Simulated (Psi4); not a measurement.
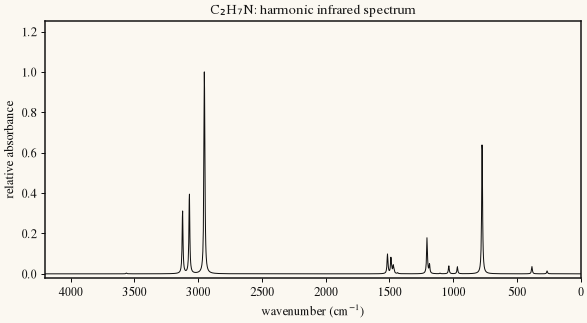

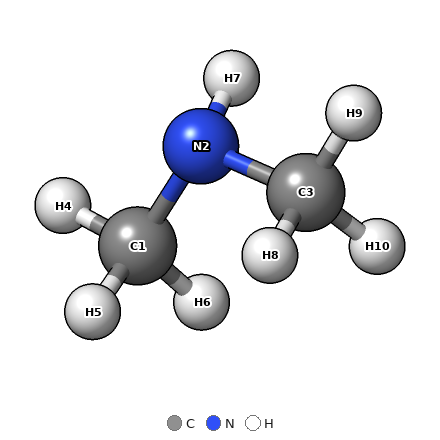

Infrared spectrum of C₂H₇N, SMILES CNC. Unscaled harmonic wavenumbers and double-harmonic intensities, PBE0/def2-TZVP (dispersion D4), Psi4, at a geometry relaxed at this level, isolated molecule. Modes within 2 cm⁻¹ of each other count as one line, with their intensities summed. Lorentzian lines of 8 cm⁻¹ full width. Close modes add up in the curve.

**Which lines are the most intense?**

2951.0 cm⁻¹ (148.8 km/mol), 772.7 cm⁻¹ (117.5 km/mol) and 3068.0 cm⁻¹ (71.1 km/mol).

**List the modes.**

| cm⁻¹ | km/mol |
| --- | --- |
| 234.0 | 0.1 |
| 263.1 | 2.6 |
| 381.9 | 6.4 |
| 772.7 | 117.5 |
| 966.5 | 6.1 |
| 1033.8 | 7.0 |
| 1102.6 | 0.5 |
| 1185.3 | 7.8 |
| 1204.6 | 32.0 |
| 1269.3 | 0.0 |
| 1434.9 | 0.8 |
| 1462.4 | 2.0 |
| 1469.3 | 6.6 |
| 1481.5 | 2.6 |
| 1487.7 | 13.1 |
| 1511.3 | 3.4 |
| 1515.0 | 15.2 |
| 2947.5 | 49.0 |
| 2951.0 | 148.8 |
| 3068.0 (×2) | 71.1 |
| 3121.4 (×2) | 55.4 |
| 3561.2 | 0.7 |

The Psi4 run behind this (10 atoms in its input) took 21 min of wall time on 2 threads of Intel Xeon at 2.5 GHz (Skylake/Cascade Lake). The host was shared with other jobs, which can slow a run.
